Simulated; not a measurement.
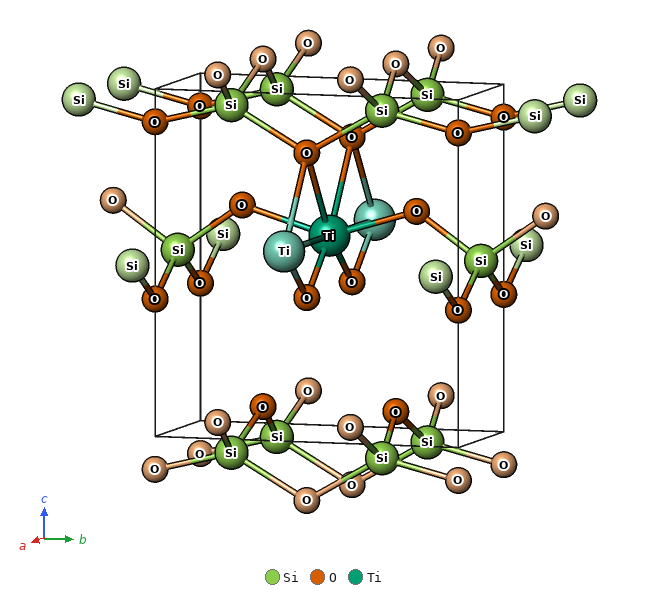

The crystal in a ball-and-stick representation, seen slightly off an axis. The outline marks the conventional unit cell. Periodic images bonded to atoms of the box are shown as well, in fainter colours.

TiSi3O8, space group Pmm2 (No. 25), a = 2.886 Å, b = 6.262 Å, c = 6.870 Å, α = 90.00°, β = 90.00°, γ = 90.00°. The structure was taken from a structure type filled with these elements by a generator (whether the compound takes this form wasn't checked). Earlier steps of the study, as a rule a relaxation of our own, may have changed the cell and positions, so they can lie some per cent off the listed ones. The program was used for an electronic-structure calculation on it.

This one geometry was computed with an electronic-structure code (DFT, plane waves, PAW) at four levels of theory: r2SCAN, HSE06, PBE0 and PBE. It was relaxed beforehand with r2SCAN.

Which level gives the highest pressure at this volume, and what does that say about its equilibrium volume?

Answer. Highest: PBE (6.3 GPa), which points to the largest equilibrium volume. Lowest, with the smallest volume: HSE06 (-1.0 GPa) and PBE0 (-1.1 GPa). Levels within 0.5 GPa of each other can't be told apart.

How does the band gap change with the level of theory?

Answer. PBE: a gap of 3.31 eV, indirect, though the smallest direct gap is only 4 meV larger; r2SCAN: a gap of 3.74 eV, indirect, though the smallest direct gap is only 3 meV larger; HSE06: a gap of 5.10 eV, indirect, though the smallest direct gap is only 1 meV larger; PBE0: a gap of 5.87 eV, indirect, though the smallest direct gap is only 1 meV larger.

Collect the results in a table.

Answer.
| level | cutoff (eV) | k-mesh of the run's cell | gap (eV) | pressure (GPa) |
| --- | --- | --- | --- | --- |
| r2SCAN | 500 | 8×4×4 | 3.74 | 0.0 |
| HSE06 | 420 | 6×2×2 | 5.10 | -1.0 |
| PBE0 | 420 | 6×2×2 | 5.87 | -1.1 |
| PBE | 420 | 8×4×4 | 3.31 | 6.3 |

Gaps are taken on the k-mesh, the band path or extra points of each run.

Wall times with 12 atoms in the input: PBE band structure, 4.5 s; r2SCAN single point, 5.2 s; PBE0 single point, 25 s; HSE06 single point, 36 s. They ran on one NVIDIA H100 GPU, with 2 threads of AMD EPYC 7R13 (Zen 3). The times give a sense of scale, and aren't a controlled comparison. The hosts were shared, so the times are rough. The program was a development build.
